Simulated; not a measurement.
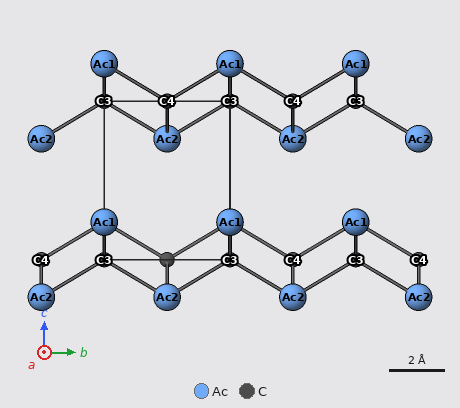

Solid AcC (built on the PbO type) (coarse preliminary run), before the relaxation. Style: ball-and-stick. Shown: the cell of the calculation, repeated 1 × 2 × 1 with one cell outlined, along the a axis.

Computed with an electronic-structure code, DFT PBEsol, scalar-relativistic, plane waves, PAW.

Input
```yaml
crystal:
  lattice:
    - [4.6005197291, 0.0, 0.0]
    - [0.0, 4.6005197291, 0.0]
    - [0.0, 0.0, 5.7970378002]
  atoms:
    - { symbol: Ac, position: [0.5, 0.0, 0.2368] }
    - { symbol: Ac, position: [0.0, 0.5, 0.7632] }
    - { symbol: C, position: [0.0, 0.0, 0.0] }
    - { symbol: C, position: [0.5, 0.5, 0.0] }
basis:
  ecutwfc: 600
  ecutrho_ratio: 5
kpoints:
  mp_grid: { grid: [4, 4, 4] }
hamiltonian:
  xc: pbesol
scf:
  occupations: { method: gaussian, width: 0.05 }
output:
  forces: true
  stress: true
  eigenvalues: true
relax:
  f_tol: 0.04
  max_steps: 40
  cell: { stress_tol: 0.4, fix: [volume] }
```

### Predict the outcome.

The energy falls by 0.449 eV per cell of the calculation in 6 accepted moves (7 points after the start). Largest force component: 1.8 eV/Å at the start, 0.0072 eV/Å at the end. Pressure: −7.56 GPa at the start and −0.42 GPa at the end. The SCF was repeated once at an unchanged geometry on a basis and grid sized afresh for the cell, which shifted the energy by 1.4 meV per cell of the calculation at most. The largest moves relative to the cell, 0.25 Å, are those of Ac1 and Ac2. Ac2 goes along +c. C stays in place. The drawn cell changes at constant volume: a = b 4.601 → 4.230 Å (−8.0 %), c 5.797 → 6.856 Å (+18.3 %). Among the contacts that change: Ac1–C3 2.679 → 2.520 Å. Bond angles that change, for instance: C3–Ac1–C3 118.3° → 114.2°, Ac1–C3–Ac1 118.3° → 114.2°. The space group stays P4/nmm (No. 129).

The structure at the end:

```
CELL_PARAMETERS angstrom
4.23036 0.00000 0.00000
0.00000 4.23036 0.00000
0.00000 0.00000 6.85592
ATOMIC_POSITIONS crystal
Ac 0.50000 0.00000 0.19969
Ac 0.00000 0.50000 0.80031
C 0.00000 0.00000 0.00000
C 0.50000 0.50000 0.00000
```

The end point in the same view:

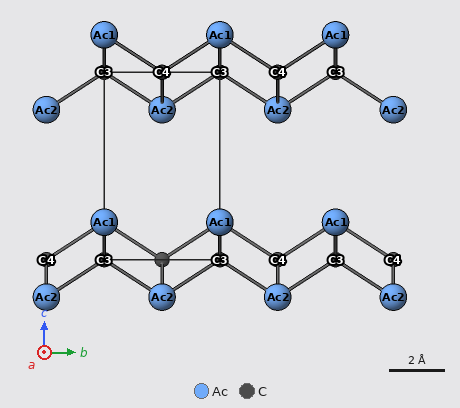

Cost: the PBEsol fixed-volume relaxation behind this (4 atoms in its input) took 23 s on 4 threads (processor not recorded). The program was a development build.
